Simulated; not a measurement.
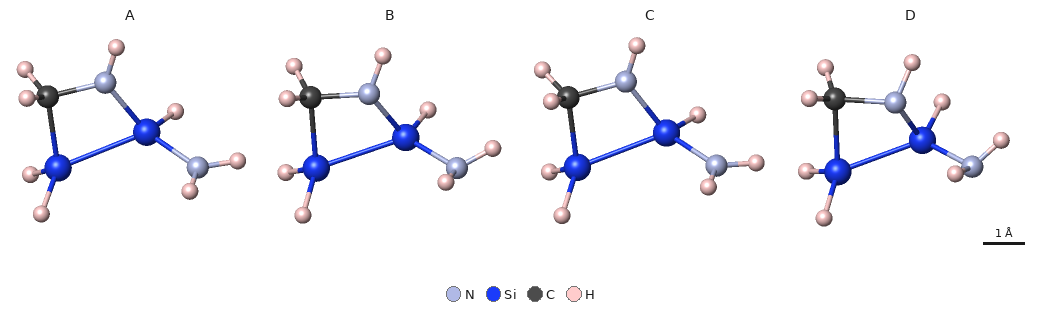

4 geometries from one relaxation of CH8N2Si2, in shuffled order. Style: ball-and-stick. Shown at a tilt.

The run was meant to prepare an end point of a later path (hydrogen shift) calculation, from a guessed geometry; whether the relaxed structure still is that end point isn't judged here.

All numbers below come from an electronic-structure code, RKS PBE0-D4/6-31G. Settings: no spin polarisation; force threshold 0.02 eV/Å; at most 50 steps.

Q: Order the frames from highest to lowest energy.

A: D, B, A, C. They are steps 0, 2, 4, 8, at +224.6 kJ/mol, +43.1 kJ/mol, +2.25 kJ/mol relative to the last. The energy falls by 224.6 kJ/mol in 8 geometry steps. Largest force component: 5 eV/Å at the start, 0.016 eV/Å at the end. The atom that moves furthest after the best rigid fit is an H atom (0.69 Å). By element the largest moves are H 0.69 Å, N 0.67 Å, Si 0.25 Å, C 0.18 Å. Among the contacts that change: Si–Si 2.228 → 2.364 Å, N–Si 1.649 → 1.755 Å, N–Si 1.695 → 1.785 Å, C–N 1.560 → 1.475 Å. Among the angles between lasting bonds that change: N–Si–N 96.8° → 119.6°, Si–N–H 105.3° → 123.3°, Si–N–H 112.4° → 129.6°. Among other motions, torsion angles change about C–Si by about 25°. The run took 27 s on 1 thread of Intel(R) Xeon(R) 6975P-C (Granite Rapids), with other jobs on the host, peak memory 0.18 GiB.
